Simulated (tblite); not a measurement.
```xyz
25
charge 0, multiplicity 1
C    -2.6259   -3.2989    0.4567
C    -1.9957   -2.0772    0.0157
C    -1.4466   -1.0631   -0.3319
P    -0.7746    0.4678   -0.9304
O    -1.3035    0.8767   -2.2374
C    -1.1452    1.6355    0.4186
Si   -0.3287    3.3107    0.0550
C     1.0308    0.1454   -0.9610
C     1.6390   -0.2159    0.3854
C     3.0831   -0.6801    0.2345
H    -1.8945   -3.9480    0.9378
H    -3.4187   -3.0689    1.1683
H    -3.0559   -3.8198   -0.3980
H    -2.2316    1.7380    0.4227
H    -0.8392    1.2128    1.3731
H     1.1279    3.1752    0.1859
H    -0.8083    4.2394    1.0826
H    -0.6766    3.7873   -1.2775
H     1.5068    1.0297   -1.3953
H     1.1587   -0.6754   -1.6759
H     1.6068    0.6522    1.0484
H     1.0454   -1.0110    0.8444
H     3.5145   -0.9107    1.2058
H     3.1352   -1.5731   -0.3850
H     3.6858    0.0956   -0.2332
```

Describe the molecule in this file.

Formula C₇H₁₅OPSi. As SMILES it reads `CC#C[P@@](=O)(C[SiH3])CCC`. It has no ring. Among its groups: alkyne, Si–H bond. The point group is C1. Coordination: 5 C tetrahedral; 2 C linear; 1 P tetrahedral; 1 Si tetrahedral.

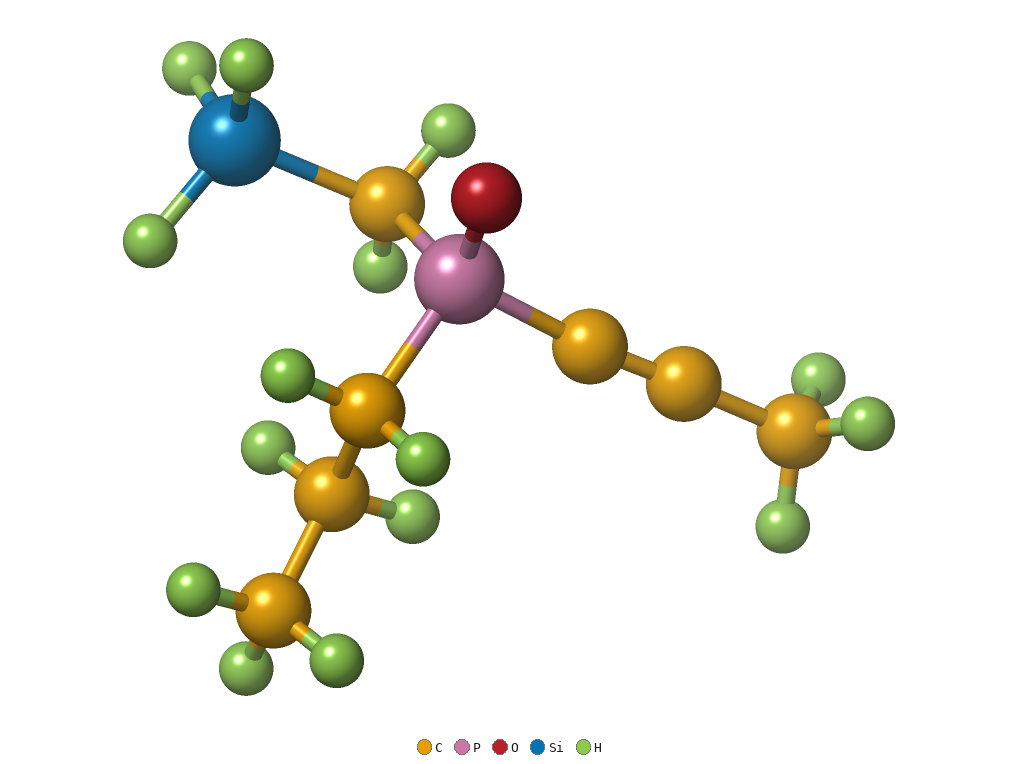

Source: calculation with tblite.

Timing: the GFN2-xTB harmonic vibrations run behind this (25 atoms in its input) took 4.9 s of wall time on one thread of Intel Xeon Platinum 8259CL, with a peak memory of 0.19 GiB. The host was shared with other jobs, which can slow a run.
